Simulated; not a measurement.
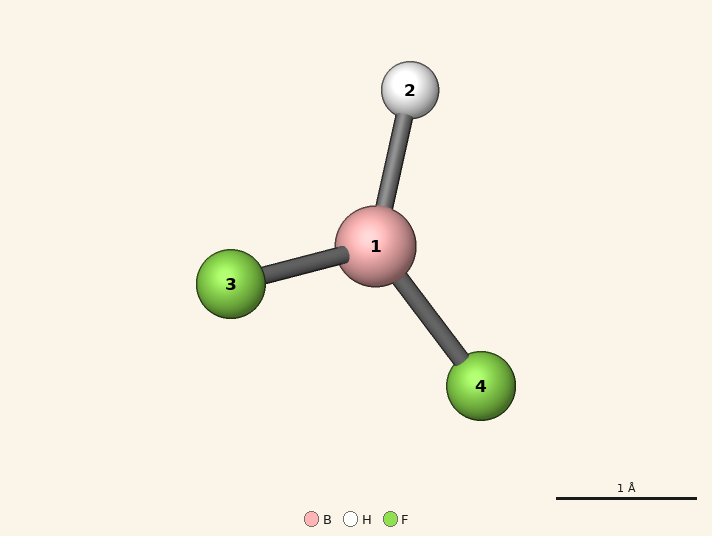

Atoms carry their numbers in the input. Computed geometry: PBE0-D4/def2-TZVP optimisation.

How are the neighbours of atom 1 arranged?

Answer. B1 has 3 neighbours (H2 at 1.19, F3 at 1.31, F4 at 1.31 Å); the arrangement is trigonal planar.

Time and hardware: the PBE0-D4/def2-TZVP relaxation behind this (4 atoms in its input) took 2.9 s of wall time on 4 threads (processor not recorded). The program was a development build.
